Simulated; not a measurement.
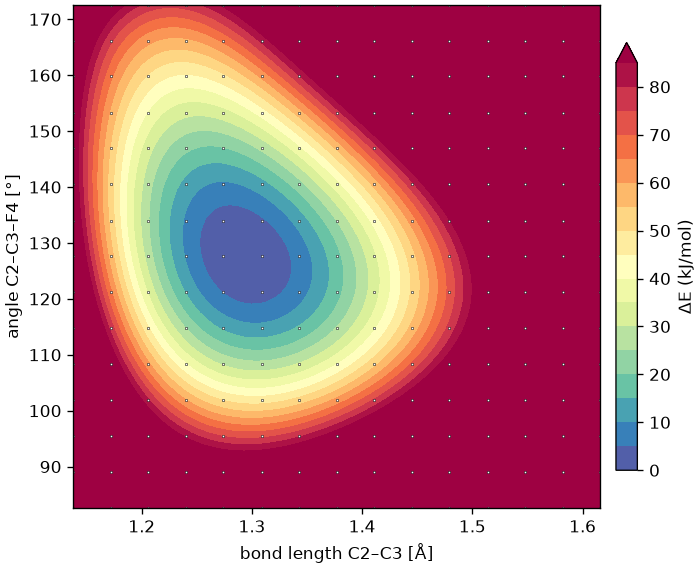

C₂HF₂, SMILES F[C+]=CF, charge +1. 
- First axis: bond length C2–C3. Second axis: angle C2–C3–F4.
- Nothing is relaxed (all other coordinates rigid).
- Grid: 15 × 15 points.
- Energies are in kJ/mol, from the relaxed molecule at the same level.
- The calculation used RKS PBE0-D4/def2-TZVP.

In the figure: filled contours, dots at the grid points, one colour for all values above the top of the scale. Between grid points the surface is interpolated.

Q: Where is the minimum, and how stiff is the well along each coordinate?

A: The interpolated minimum is at bond length C2–C3 ≈ 1.293 Å, angle C2–C3–F4 ≈ 127.6°. The curvatures there are about 64 eV/Å² and 4.7 eV/rad², with a cross term of about 4.3 eV/(Å·rad). Round the minimum the valley is somewhat tilted: raising bond length C2–C3 shifts the best value of angle C2–C3–F4 downwards (coupling k₁₂/√(k₁₁k₂₂) about 0.3). (1 eV is 96.5 kJ/mol.)

Cost: the run behind this (5 atoms in its input) took 5.7 min on one thread of Intel Xeon 6975P-C (Granite Rapids). Command: `dft run input.yaml --threads 1 --pin off --max-ram 2560MiB --backend cpu --events-out ev --progress --plain --runs-dir out`. The host was shared with other jobs. The program was a development build.
